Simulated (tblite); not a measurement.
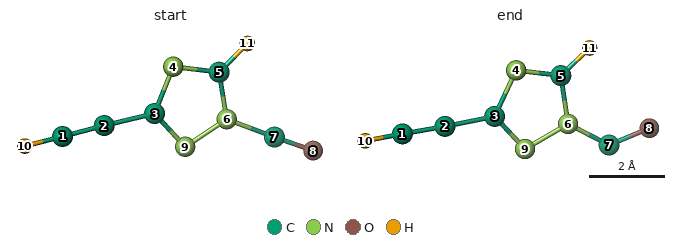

The structure of C5H2N3O (multiplicity 2) before (left) and after (right) a relaxation, at one scale.

The picture is a ball-and-stick view, seen at a tilt.

Theory: GFN2-xTB geometry optimisation, gas phase in tblite 0.8.0. 

Question: Describe what moved and what it gained.

Answer: O8 moves most after the best rigid fit: 0.65 Å. Largest moves by element: O 0.65 Å, C 0.26 Å, H 0.15 Å, N 0.14 Å. Some distances before and after: N6–C7 1.481 → 1.355 Å, N4–C5 1.317 → 1.283 Å, C5–N6 1.361 → 1.391 Å, C1–H10 1.078 → 1.049 Å. Bond angles that change, for instance: N6–C7–O8 178.7° → 130.4°, C5–N6–C7 124.0° → 129.5°, C3–N9–N6 100.7° → 104.6°. The energy falls by 26.4 kcal/mol in 113 geometry steps.

Time and hardware: the GFN2-xTB geometry optimisation behind this (11 atoms in its input) took 1 s of wall time on one thread of Arm Neoverse N1, with a peak memory of 0.18 GiB. The host was shared with other jobs.
